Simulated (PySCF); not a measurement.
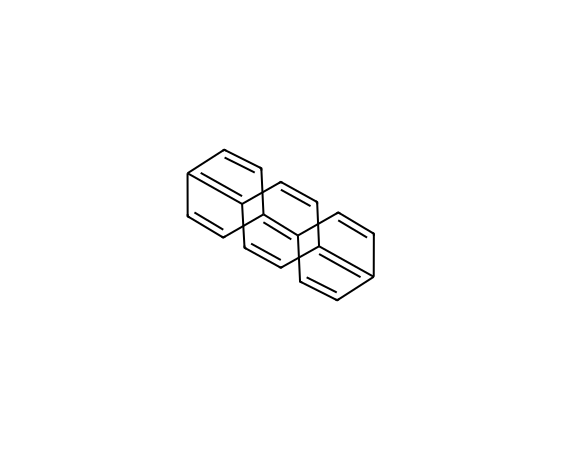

The geometry was computed by an optimisation with GFN2-xTB. No frequency run is at hand to confirm it as a minimum. Properties computed with LC-wPBE/6-31G*, gas phase (PySCF 2.14.0). Excitations: vertical, Tamm–Dancoff approximation.

Predict the main results.

The species is C18H12 (`c1cc2ccc1=c1ccc(cc1)=c1ccc=2cc1`).
- HOMO energy (Kohn–Sham orbital): −7.69 eV
- LUMO energy (Kohn–Sham orbital): 1.21 eV
- HOMO–LUMO gap: 8.90 eV
- mean static polarisability: 151.9 bohr³
- lowest vertical singlet excitation: 4.00 eV
- its oscillator strength: 0.000
- brightest of the 5 lowest singlets: 5.33 eV
- its oscillator strength: 0.17

Run time: the PySCF run behind this (30 atoms in its input) needed 89 s of wall time on one thread of Arm Neoverse N1, with a peak memory of 0.7 GiB. The host was shared, so the time is rough.
